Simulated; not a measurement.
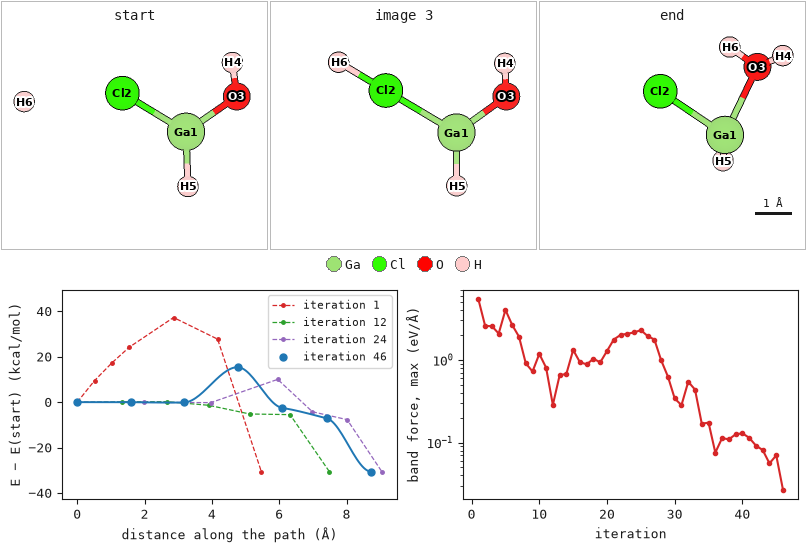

A search for the minimum-energy path of GaH₃OCl (multiplicity 2), made up at the start of GaH₂OCl and H by the nudged elastic band. Images are numbered from 0 (start) to 6 (end). The plot follows the band through its iterations. Style: ball-and-stick. Shown face on.

These are results of an electronic-structure code, UKS CAM-B3LYP-D4/def2-SVP, not measurements. Settings: 5 movable images; climbing image; force threshold 0.03 eV/Å; iteration limit 60; starting path through a guess of the saddle point.

How did the profile develop, and is the result final?

The result is final at these settings. The band converged in 46 iterations. The largest component of the band force went from 5.4 to 0.027 eV/Å. The climbing image converged on the top of the path. Its vibrational analysis gives one imaginary mode (916i cm⁻¹), as a transition state must have. The first iteration put the highest image at 37.3 kcal/mol. The energy climbs by 15.4 kcal/mol to image 3 and then falls by 46.0 kcal/mol, so the end point sits at −30.6 kcal/mol.

Limits of the set-up: the start holds two separate molecules, 3.0 Å apart at their closest, whose relative position is a soft coordinate.

The run took 6 min on 4 threads of Intel(R) Xeon(R) CPU @ 2.80GHz (Skylake/Cascade Lake), on a shared host, peak memory 0.3 GiB.
